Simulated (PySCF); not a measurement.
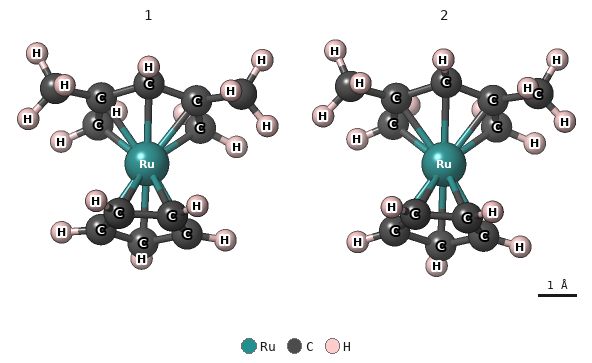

Two geometries of C12H16Ru, drawn at one scale. One is the start of a relaxation, the other its converged end. The picture is a ball-and-stick view, seen face on.

Computed with PySCF, PBE0-D3(BJ)/def2-SVP geometry optimisation, gas phase. 

### Which geometry has the lower energy?

Structure 1 is the relaxed one. The start comes from GFN2-xTB. Its atoms were then displaced at random by about 0.03 Å. The largest move after the best rigid fit is that of an H atom, 0.26 Å. Largest moves by element: H 0.26 Å, C 0.10 Å, Ru 0.04 Å. Near-neighbour distances that change, for instance: C–C 1.586 → 1.435 Å, C–C 1.341 → 1.433 Å, C–Ru 2.215 → 2.137 Å, C–Ru 2.235 → 2.162 Å. Bond angles that change, for instance: Ru–C–H 134.8° → 123.2°, Ru–C–H 135.6° → 124.4°, C–C–H 134.9° → 125.8°. Over 12 geometry steps the energy falls by 1.662 eV.

Cost: the PBE0-D3(BJ)/def2-SVP geometry optimisation behind this (29 atoms in its input) took 6.9 min of wall time on 2 threads of Intel Xeon Platinum 8581C, with a peak memory of 2.4 GiB. The host was shared with other jobs, which can slow a run.
